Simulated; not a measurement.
# Hf(0001) with 2 thermally displaced layers, 2x2: scattering by thermal displacements, part 2 of 2

Aim: the resistivity of Hf at 80 K from frozen thermal displacements between perfect leads. The measured value for the pure metal at this temperature is 6.75 µΩ cm (CRC Handbook of Chemistry and Physics, 84th ed., 2003, Electrical Resistivity of Pure Metals).

unnamed code; plane-wave DFT, PBE, PAW files; ballistic transport by layer matching (Landauer), zero bias; PAW set soft_1.

So far, open channels per spin nearest the Fermi level: step 2 (with 2 displaced layers) 2.84.

**3. With 6 displaced layers**

Each atom of 6 layers is moved at random, by amounts drawn from a normal law 0.0359 Å wide in each direction from the Debye model (252 K) at 80 K. A fresh draw is used; the growth of the resistance with length is what counts.

System of this step: Hf(0001) with 6 thermally displaced layers, 2x2. The cell holds 64 atoms: 64 Hf. Its edges and angles: a = 6.393 Å, b = 6.393 Å, c = 40.462 Å, α = 90.0°, β = 90.0°, γ = 120.0°. It derives from Hf. Regions: lead, 40 atoms (40 Hf); scattering region, 24 atoms (24 Hf). The structure is stacked along c, and the current runs across the ab planes.

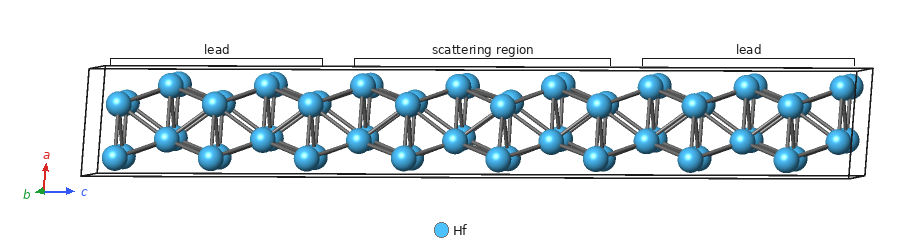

The cell of this step (hafnium blue).

Contents of input.yaml:

```yaml
crystal:
  lattice:
    - [6.3934, 0.0, 0.0]
    - [-3.1967, 5.5368468166, 0.0]
    - [0.0, 0.0, 40.4624]
  atoms:
    - { symbol: Hf, position: [0.1666666667, 0.3333333333, 0.03125] }
    - { symbol: Hf, position: [0.1666666667, 0.8333333333, 0.03125] }
    - { symbol: Hf, position: [0.6666666667, 0.3333333333, 0.03125] }
    - { symbol: Hf, position: [0.6666666667, 0.8333333333, 0.03125] }
    - { symbol: Hf, position: [0.3333333333, 0.1666666667, 0.09375] }
    - { symbol: Hf, position: [0.3333333333, 0.6666666667, 0.09375] }
    - { symbol: Hf, position: [0.8333333333, 0.1666666667, 0.09375] }
    - { symbol: Hf, position: [0.8333333333, 0.6666666667, 0.09375] }
    - { symbol: Hf, position: [0.1666666667, 0.3333333333, 0.15625] }
    - { symbol: Hf, position: [0.1666666667, 0.8333333333, 0.15625] }
    - { symbol: Hf, position: [0.6666666667, 0.3333333333, 0.15625] }
    - { symbol: Hf, position: [0.6666666667, 0.8333333333, 0.15625] }
    - { symbol: Hf, position: [0.3333333333, 0.1666666667, 0.21875] }
    - { symbol: Hf, position: [0.3333333333, 0.6666666667, 0.21875] }
    - { symbol: Hf, position: [0.8333333333, 0.1666666667, 0.21875] }
    - { symbol: Hf, position: [0.8333333333, 0.6666666667, 0.21875] }
    - { symbol: Hf, position: [0.1666666667, 0.3333333333, 0.28125] }
    - { symbol: Hf, position: [0.1666666667, 0.8333333333, 0.28125] }
    - { symbol: Hf, position: [0.6666666667, 0.3333333333, 0.28125] }
    - { symbol: Hf, position: [0.6666666667, 0.8333333333, 0.28125] }
    - { symbol: Hf, position: [0.3387055797, 0.1672755844, 0.3430910305] }
    - { symbol: Hf, position: [0.3266808027, 0.6637019762, 0.3439451608] }
    - { symbol: Hf, position: [0.8269927203, 0.1653118363, 0.3436088776] }
    - { symbol: Hf, position: [0.8370622435, 0.6680570139, 0.3440649698] }
    - { symbol: Hf, position: [0.1625794267, 0.3324938257, 0.406944844] }
    - { symbol: Hf, position: [0.1709662068, 0.8251783651, 0.4075918032] }
    - { symbol: Hf, position: [0.6767462917, 0.3383938878, 0.4064843892] }
    - { symbol: Hf, position: [0.6696275965, 0.8427769342, 0.4079873932] }
    - { symbol: Hf, position: [0.3476981124, 0.1751845946, 0.4690667492] }
    - { symbol: Hf, position: [0.3265411509, 0.6666378172, 0.4693318392] }
    - { symbol: Hf, position: [0.8273861985, 0.1692258725, 0.4691309918] }
    - { symbol: Hf, position: [0.8334028425, 0.6589971339, 0.4681635275] }
    - { symbol: Hf, position: [0.1604301897, 0.3257565257, 0.5327916162] }
    - { symbol: Hf, position: [0.1649503491, 0.8354640698, 0.531020825] }
    - { symbol: Hf, position: [0.6798247467, 0.3418853123, 0.5318113457] }
    - { symbol: Hf, position: [0.6544751312, 0.833670325, 0.5318559567] }
    - { symbol: Hf, position: [0.3369637097, 0.1626644824, 0.5953648638] }
    - { symbol: Hf, position: [0.3237843511, 0.6623819493, 0.5945787425] }
    - { symbol: Hf, position: [0.8400932418, 0.1796361647, 0.5939170861] }
    - { symbol: Hf, position: [0.8285588517, 0.6642211876, 0.5927829082] }
    - { symbol: Hf, position: [0.1615414307, 0.3374165089, 0.6567650921] }
    - { symbol: Hf, position: [0.1714843758, 0.8284457512, 0.6577470699] }
    - { symbol: Hf, position: [0.6701533597, 0.3435307767, 0.6558664183] }
    - { symbol: Hf, position: [0.6633500892, 0.8349511933, 0.6571641854] }
    - { symbol: Hf, position: [0.3333333333, 0.1666666667, 0.71875] }
    - { symbol: Hf, position: [0.3333333333, 0.6666666667, 0.71875] }
    - { symbol: Hf, position: [0.8333333333, 0.1666666667, 0.71875] }
    - { symbol: Hf, position: [0.8333333333, 0.6666666667, 0.71875] }
    - { symbol: Hf, position: [0.1666666667, 0.3333333333, 0.78125] }
    - { symbol: Hf, position: [0.1666666667, 0.8333333333, 0.78125] }
    - { symbol: Hf, position: [0.6666666667, 0.3333333333, 0.78125] }
    - { symbol: Hf, position: [0.6666666667, 0.8333333333, 0.78125] }
    - { symbol: Hf, position: [0.3333333333, 0.1666666667, 0.84375] }
    - { symbol: Hf, position: [0.3333333333, 0.6666666667, 0.84375] }
    - { symbol: Hf, position: [0.8333333333, 0.1666666667, 0.84375] }
    - { symbol: Hf, position: [0.8333333333, 0.6666666667, 0.84375] }
    - { symbol: Hf, position: [0.1666666667, 0.3333333333, 0.90625] }
    - { symbol: Hf, position: [0.1666666667, 0.8333333333, 0.90625] }
    - { symbol: Hf, position: [0.6666666667, 0.3333333333, 0.90625] }
    - { symbol: Hf, position: [0.6666666667, 0.8333333333, 0.90625] }
    - { symbol: Hf, position: [0.3333333333, 0.1666666667, 0.96875] }
    - { symbol: Hf, position: [0.3333333333, 0.6666666667, 0.96875] }
    - { symbol: Hf, position: [0.8333333333, 0.1666666667, 0.96875] }
    - { symbol: Hf, position: [0.8333333333, 0.6666666667, 0.96875] }
kpoints:
  mp_grid: { grid: [4, 4, 1] }
hamiltonian:
  xc: pbe
  pseudopotentials: { kind: paw, paw: { folder: soft_1 } }
scf:
  occupations: { method: fermi_dirac, width: 0.1 }
output:
  transmission: { leads: [[0, 8]], kmesh: [8, 8], e_range: [-0.05, 0.05], de: 0.05 }
  write_potential: true
  write_density: true
  volumetric_format: npy
```

Run with:

```bash
$ dft run input.yaml --threads 4 --pin off --max-ram 15360MiB --backend cpu --events-out ev --progress --plain --runs-dir out
```

Numbers of over 12 decimals in the logs are rounded to 6 here.

Log:

```text
[...]
Crystal: 64 atoms, lattice volume = 1432.340 Å³
Basis set: ecut = 420 eV, 28059 PW (Γ)
Bands: 999, of which v1, the nominal top of the filled ones, is band 832 counted from 1 (831 counted from 0)
Symmetry: 1 space group operations
[...]
k-points: 10 of 16 (time reversal used)
[...]
SCF iter   1: F=—  HF=-1006228.968636 eV  |F-HF|=—  |Δ(HF+E_count)|=         —  Δρ=3.56e-2  dr2=2.29e1  ethr=3.10e-3  ⟨swp⟩=6.0  Hψ=29778  notcnv=0  defer=233
[...]
SCF iter  12: F=-1006221.859108 eV  HF=-1006221.859109 eV  |F-HF|=4.98e-8  |Δ(HF+E_count)|=   2.56e-9  Δρ=8.32e-7  dr2=3.27e-8  ethr=6.01e-12  ⟨swp⟩=29.9  Hψ=74872  notcnv=0
SCF 1 converged in 12 iterations: F = -1006221.859108 eV  dr2 = 3.27e-8
[...]
transmission: 174 of 1734 steps passed
transmission: 354 of 1734 steps passed
[...]
transmission: 1734 of 1734 steps passed
SCF converged after 12 iterations
Free energy (F): -1006221.859108 eV
[...]
Internal energy: -1006220.181968 eV  (E = F + TS)
E sigma→0 (E₀):  -1006221.020538 eV
Entropy (-TS):   -1.677140 eV (-26.205 meV/atom)
Fermi energy:    18.134684 eV
[...]
--- Band table (eV; the first three rows and the last of 10) ---
  k-point 0: bands = [... 828 lower, 18.9166, 18.9329, 18.9778, 18.9985, 19.0150, 19.0262, 19.0369, 19.0418, ... 163 higher]
  k-point 1: bands = [... 828 lower, 18.3834, 18.4435, 18.4527, 18.4768, 18.4935, 18.4988, 18.5106, 18.5202, ... 163 higher]
  k-point 2: bands = [... 828 lower, 17.7816, 17.7945, 17.8211, 17.8313, 17.9286, 17.9465, 17.9592, 17.9656, ... 163 higher]
  k-point 9: bands = [... 828 lower, 17.7882, 17.7965, 17.8527, 17.8776, 17.9216, 17.9357, 17.9517, 17.9625, ... 163 higher]
--- Transmission ---
  basis      : 313 plane waves across, 51 finite elements along
  points     : 34, standing for a mesh of 8 x 8
[...]
channels       : 2.843750e0 a spin
[...]
junction   : crystal 0 to crystal 0, 0.70 to 36.10 Å
    transmission   : 2.513056e0 a spin
[...]
```

Elapsed: 22 min, on 4 threads of Intel Xeon Platinum 8375C at 2.90GHz (Ice Lake), shared host; peak memory 11 GiB.

This step gave:

```
free energy                                   : -1006221.8591 eV
energy at zero smearing                       : -1006221.0205 eV
transmission per spin nearest the Fermi level : 2.513
step of the lead's potential                  : 2.4 meV
```

Per spin. The transmission, zone mean by energy, zero at the Fermi level:

| energy (eV) | transmission, zone mean |
| --- | --- |
| -0.0500 | 2.42 |
| 0.0000 | 2.51 |
| 0.0500 | 2.44 |

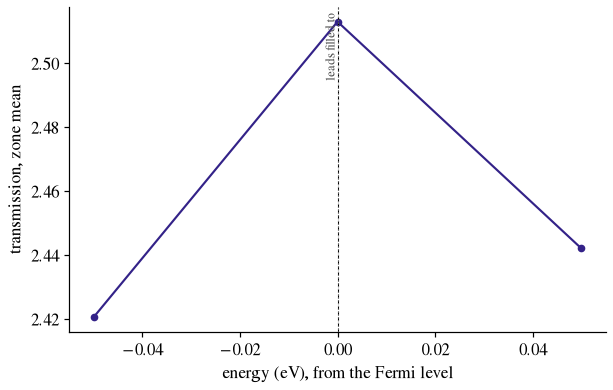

Transmission, zone mean, plotted against energy.

Over the solved energies the transmission per spin lies between 2.42 and 2.51, out of 2.71 channels of the lead on average (up to 2.84).

**4. With 10 displaced layers**

Each atom of 10 layers is moved at random, by amounts drawn from a normal law 0.0359 Å wide in each direction from the Debye model (252 K) at 80 K. A fresh draw is used; the growth of the resistance with length is what counts.

System of this step: Hf(0001) with 10 thermally displaced layers, 2x2. The cell holds 80 atoms: 80 Hf. Its edges and angles: a = 6.393 Å, b = 6.393 Å, c = 50.578 Å, α = 90.0°, β = 90.0°, γ = 120.0°. It derives from Hf. Regions: lead, 40 atoms (40 Hf); scattering region, 40 atoms (40 Hf). The structure is stacked along c, and the current runs across the ab planes.

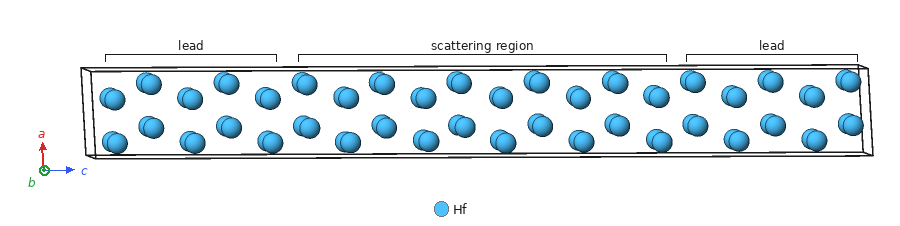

The cell of this step (hafnium blue).

Contents of input.yaml:

```yaml
crystal:
  lattice:
    - [6.3934, 0.0, 0.0]
    - [-3.1967, 5.5368468166, 0.0]
    - [0.0, 0.0, 50.578]
  atoms:
    - { symbol: Hf, position: [0.1666666667, 0.3333333333, 0.025] }
    - { symbol: Hf, position: [0.1666666667, 0.8333333333, 0.025] }
    - { symbol: Hf, position: [0.6666666667, 0.3333333333, 0.025] }
    - { symbol: Hf, position: [0.6666666667, 0.8333333333, 0.025] }
    - { symbol: Hf, position: [0.3333333333, 0.1666666667, 0.075] }
    - { symbol: Hf, position: [0.3333333333, 0.6666666667, 0.075] }
    - { symbol: Hf, position: [0.8333333333, 0.1666666667, 0.075] }
    - { symbol: Hf, position: [0.8333333333, 0.6666666667, 0.075] }
    - { symbol: Hf, position: [0.1666666667, 0.3333333333, 0.125] }
    - { symbol: Hf, position: [0.1666666667, 0.8333333333, 0.125] }
    - { symbol: Hf, position: [0.6666666667, 0.3333333333, 0.125] }
    - { symbol: Hf, position: [0.6666666667, 0.8333333333, 0.125] }
    - { symbol: Hf, position: [0.3333333333, 0.1666666667, 0.175] }
    - { symbol: Hf, position: [0.3333333333, 0.6666666667, 0.175] }
    - { symbol: Hf, position: [0.8333333333, 0.1666666667, 0.175] }
    - { symbol: Hf, position: [0.8333333333, 0.6666666667, 0.175] }
    - { symbol: Hf, position: [0.1666666667, 0.3333333333, 0.225] }
    - { symbol: Hf, position: [0.1666666667, 0.8333333333, 0.225] }
    - { symbol: Hf, position: [0.6666666667, 0.3333333333, 0.225] }
    - { symbol: Hf, position: [0.6666666667, 0.8333333333, 0.225] }
    - { symbol: Hf, position: [0.3323402406, 0.1628741961, 0.2740490127] }
    - { symbol: Hf, position: [0.3270997987, 0.6699225438, 0.2757017527] }
    - { symbol: Hf, position: [0.8289324334, 0.1597080048, 0.2756190276] }
    - { symbol: Hf, position: [0.8238420161, 0.6620481242, 0.2754403306] }
    - { symbol: Hf, position: [0.1552963269, 0.3358358495, 0.3245875895] }
    - { symbol: Hf, position: [0.1670344841, 0.8328430145, 0.3251433085] }
    - { symbol: Hf, position: [0.6681044679, 0.328421372, 0.3260075425] }
    - { symbol: Hf, position: [0.6734719346, 0.8387981903, 0.3258259429] }
    - { symbol: Hf, position: [0.3404846593, 0.1721337648, 0.3750535994] }
    - { symbol: Hf, position: [0.3248928627, 0.6657919795, 0.3744543782] }
    - { symbol: Hf, position: [0.8261898227, 0.1683406656, 0.3745968719] }
    - { symbol: Hf, position: [0.8241791465, 0.659911148, 0.3751903202] }
    - { symbol: Hf, position: [0.1729613252, 0.3418988912, 0.4249901339] }
    - { symbol: Hf, position: [0.1770518384, 0.8424158035, 0.4258155211] }
    - { symbol: Hf, position: [0.6573781853, 0.3412915185, 0.4252408064] }
    - { symbol: Hf, position: [0.670245925, 0.8357377735, 0.4252713927] }
    - { symbol: Hf, position: [0.3339626658, 0.1643419849, 0.4736516519] }
    - { symbol: Hf, position: [0.3301195179, 0.661460895, 0.4757658862] }
    - { symbol: Hf, position: [0.8319839056, 0.1672073366, 0.4743975898] }
    - { symbol: Hf, position: [0.8304317759, 0.666591967, 0.4739467997] }
    - { symbol: Hf, position: [0.1680097687, 0.3326463033, 0.5241592694] }
    - { symbol: Hf, position: [0.1548759055, 0.8366563723, 0.524788999] }
    - { symbol: Hf, position: [0.6629289317, 0.3318037597, 0.5262879661] }
    - { symbol: Hf, position: [0.6666678372, 0.8338943664, 0.523945596] }
    - { symbol: Hf, position: [0.3455449503, 0.1726092369, 0.5757565066] }
    - { symbol: Hf, position: [0.3365693283, 0.6726038403, 0.5752630186] }
    - { symbol: Hf, position: [0.8362799854, 0.1656809128, 0.5739549447] }
    - { symbol: Hf, position: [0.8328380642, 0.6541339319, 0.5748298737] }
    - { symbol: Hf, position: [0.1621421466, 0.3265787276, 0.6254347329] }
    - { symbol: Hf, position: [0.1641281697, 0.8305037369, 0.625368592] }
    - { symbol: Hf, position: [0.6684916292, 0.3423297575, 0.625249198] }
    - { symbol: Hf, position: [0.657709513, 0.8207403279, 0.624072742] }
    - { symbol: Hf, position: [0.3392657545, 0.1663389041, 0.6747992511] }
    - { symbol: Hf, position: [0.3383968777, 0.6583589467, 0.6745847413] }
    - { symbol: Hf, position: [0.8325813258, 0.1704643736, 0.6745295226] }
    - { symbol: Hf, position: [0.8246942442, 0.656270113, 0.6755171427] }
    - { symbol: Hf, position: [0.1696457553, 0.3302478408, 0.7251158156] }
    - { symbol: Hf, position: [0.1578879281, 0.8302773992, 0.7259770315] }
    - { symbol: Hf, position: [0.6749101268, 0.3482975591, 0.7244418436] }
    - { symbol: Hf, position: [0.6692884796, 0.832067042, 0.7254011912] }
    - { symbol: Hf, position: [0.3333333333, 0.1666666667, 0.775] }
    - { symbol: Hf, position: [0.3333333333, 0.6666666667, 0.775] }
    - { symbol: Hf, position: [0.8333333333, 0.1666666667, 0.775] }
    - { symbol: Hf, position: [0.8333333333, 0.6666666667, 0.775] }
    - { symbol: Hf, position: [0.1666666667, 0.3333333333, 0.825] }
    - { symbol: Hf, position: [0.1666666667, 0.8333333333, 0.825] }
    - { symbol: Hf, position: [0.6666666667, 0.3333333333, 0.825] }
    - { symbol: Hf, position: [0.6666666667, 0.8333333333, 0.825] }
    - { symbol: Hf, position: [0.3333333333, 0.1666666667, 0.875] }
    - { symbol: Hf, position: [0.3333333333, 0.6666666667, 0.875] }
    - { symbol: Hf, position: [0.8333333333, 0.1666666667, 0.875] }
    - { symbol: Hf, position: [0.8333333333, 0.6666666667, 0.875] }
    - { symbol: Hf, position: [0.1666666667, 0.3333333333, 0.925] }
    - { symbol: Hf, position: [0.1666666667, 0.8333333333, 0.925] }
    - { symbol: Hf, position: [0.6666666667, 0.3333333333, 0.925] }
    - { symbol: Hf, position: [0.6666666667, 0.8333333333, 0.925] }
    - { symbol: Hf, position: [0.3333333333, 0.1666666667, 0.975] }
    - { symbol: Hf, position: [0.3333333333, 0.6666666667, 0.975] }
    - { symbol: Hf, position: [0.8333333333, 0.1666666667, 0.975] }
    - { symbol: Hf, position: [0.8333333333, 0.6666666667, 0.975] }
kpoints:
  mp_grid: { grid: [4, 4, 1] }
hamiltonian:
  xc: pbe
  pseudopotentials: { kind: paw, paw: { folder: soft_1 } }
scf:
  occupations: { method: fermi_dirac, width: 0.1 }
output:
  transmission: { leads: [[0, 8]], kmesh: [8, 8], e_range: [-0.05, 0.05], de: 0.05 }
  write_potential: true
  write_density: true
  volumetric_format: npy
```

Log:

```text
[...]
Crystal: 80 atoms, lattice volume = 1790.425 Å³
Basis set: ecut = 420 eV, 35125 PW (Γ)
Bands: 1248, of which v1, the nominal top of the filled ones, is band 1040 counted from 1 (1039 counted from 0)
Symmetry: 1 space group operations
[...]
k-points: 10 of 16 (time reversal used)
[...]
SCF iter   1: F=—  HF=-1257786.062580 eV  |F-HF|=—  |Δ(HF+E_count)|=         —  Δρ=3.54e-2  dr2=2.89e1  ethr=3.10e-3  ⟨swp⟩=7.0  Hψ=35512  notcnv=0  defer=422
[...]
SCF iter  12: F=-1257777.154613 eV  HF=-1257777.154613 eV  |F-HF|=2.19e-8  |Δ(HF+E_count)|=   8.85e-9  Δρ=6.86e-7  dr2=1.92e-8  ethr=4.81e-12  ⟨swp⟩=62.6  Hψ=95001  notcnv=0
SCF 1 converged in 12 iterations: F = -1257777.154613 eV  dr2 = 1.92e-8
[...]
transmission: 222 of 2176 steps passed
transmission: 441 of 2176 steps passed
[...]
transmission: 2176 of 2176 steps passed
SCF converged after 12 iterations
Free energy (F): -1257777.154613 eV
[...]
Internal energy: -1257775.011346 eV  (E = F + TS)
E sigma→0 (E₀):  -1257776.082980 eV
Entropy (-TS):   -2.143267 eV (-26.791 meV/atom)
Fermi energy:    18.132918 eV
[...]
--- Band table (eV; the first three rows and the last of 10) ---
  k-point 0: bands = [... 1036 lower, 18.9517, 18.9549, 18.9755, 18.9774, 18.9921, 18.9935, 19.0077, 19.0115, ... 204 higher]
  k-point 1: bands = [... 1036 lower, 18.3787, 18.4670, 18.4713, 18.4838, 18.4881, 18.4950, 18.5000, 18.5064, ... 204 higher]
  k-point 2: bands = [... 1036 lower, 17.7954, 17.8009, 17.8527, 17.8563, 17.8797, 17.8927, 17.9158, 17.9224, ... 204 higher]
  k-point 9: bands = [... 1036 lower, 17.8096, 17.8163, 17.8367, 17.8793, 17.8968, 17.9007, 17.9067, 17.9224, ... 204 higher]
--- Transmission ---
  basis      : 313 plane waves across, 64 finite elements along
  points     : 34, standing for a mesh of 8 x 8
[...]
channels       : 2.843750e0 a spin
[...]
junction   : crystal 0 to crystal 0, 1.83 to 47.35 Å
    transmission   : 2.427397e0 a spin
[...]
```

It took 38 min on 4 threads; peak memory 13 GiB; 2.4 h of CPU time.

This step gave:

| Quantity | Value |
| --- | --- |
| free energy | -1257777.1546 eV |
| energy at zero smearing | -1257776.0830 eV |
| transmission per spin nearest the Fermi level | 2.427 |
| step of the lead's potential | 1.2 meV |

Per spin. The transmission, zone mean by energy, zero at the Fermi level:

| energy (eV) | transmission, zone mean |
| --- | --- |
| -0.0500 | 2.37 |
| 0.0000 | 2.43 |
| 0.0500 | 2.29 |

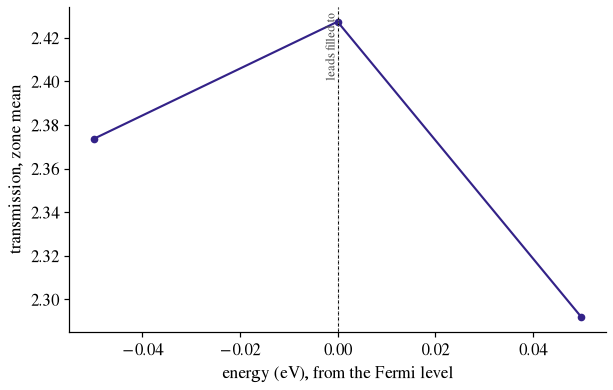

Transmission, zone mean, plotted against energy.

Over the solved energies the transmission per spin lies between 2.29 and 2.43, out of 2.71 channels of the lead on average (up to 2.84).

**5. Resistance against length**

This step: plane-wave DFT, PBE, PAW files; ballistic transport by layer matching (Landauer), zero bias; resistivity from the slope of the area resistance; PAW set soft_1.

Numbers from this step:

| Property | Result |
| --- | --- |
| resistivity | 10.41 µΩ cm |
| intercept | -0.007468 fΩ m² |
| scatter about the fit | 0.01472 fΩ m² |

Resistance, by row:

| run | length (Å) | T | channels N | RA (fΩ m²) |
| --- | --- | --- | --- | --- |
| n2 | 5.058 | 2.654 | 2.708 | 0.03479 |
| n6 | 15.17 | 2.459 | 2.708 | 0.1713 |
| n10 | 25.29 | 2.364 | 2.708 | 0.2455 |

Area resistance against length of the displaced region:

| length of the displaced region (Å) | area resistance (fΩ m²) |
| --- | --- |
| 5.06 | 0.0348 |
| 15.17 | 0.171 |
| 25.29 | 0.245 |

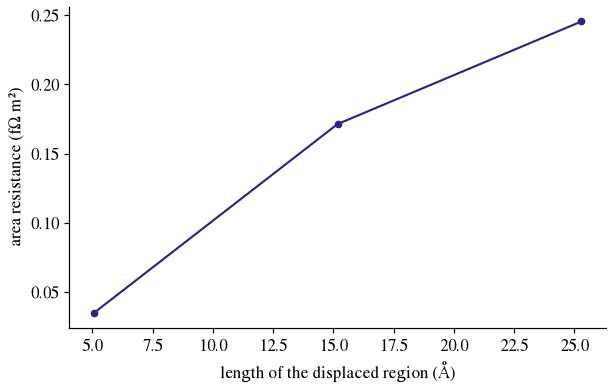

Area resistance against length of the displaced region.

The area resistance goes from 0.035 to 0.25 fΩ m² between 5.1 and 25.3 Å, a slope of 10 µΩ cm.

By hand from the end points: (0.2455 − 0.03479) fΩ m² / (25.29 − 5.06) Å = 10 µΩ cm, since 1 fΩ m² per Å is 1000 µΩ cm.

**6. Results**

| Property | Result |
| --- | --- |
| resistivity from the slope | 10.4 µΩ cm |
| area resistance over 5.06 Å | 0.0348 fΩ m² |
| area resistance over 15.2 Å | 0.171 fΩ m² |
| area resistance over 25.3 Å | 0.245 fΩ m² |

In words: The slope gives 10 µΩ cm. The points scatter by 0.015 fΩ m² about the line, with one random draw a length in a 2x2 cell, so the slope is a rough value. The mean square of the displacements drawn is 0.73, 0.99 and 0.93 of the nominal one at the three lengths; with each resistance scaled back by that, the slope is 11 µΩ cm, the value used below. The current runs along the hexagonal axis, while the measured value below is not for that direction. Read with a model of isotropic scattering on a spherical Fermi surface and the lead's 0.59×10¹⁵ S/m², this slope means a mean free path near 137 Å; over these lengths the model's slope is 1.17 times its bulk resistivity, which would be 9.2 µΩ cm. This far under the Debye temperature the model doesn't describe a real metal: frozen displacements count zero-point motion as scattering and turn electrons through all angles, while in the metal the short-wave phonons freeze out. The measured value is 6.75 µΩ cm (CRC Handbook of Chemistry and Physics, 84th ed., 2003, Electrical Resistivity of Pure Metals); the scaled slope is 1.6 times that and the corrected value 1.4: fair for so small a cell. Spin-orbit coupling is left out, which matters for Hf.

[Logs are printed without paths, hosts, clocks, repeated set-up lines and the standing remarks that a program may print on its own settings, such as how far it seeks lower states.]

[Hosts, paths, dates, database ids (printed as entryN), source tags and the programs' standing remarks are cut or masked in the printed files.]
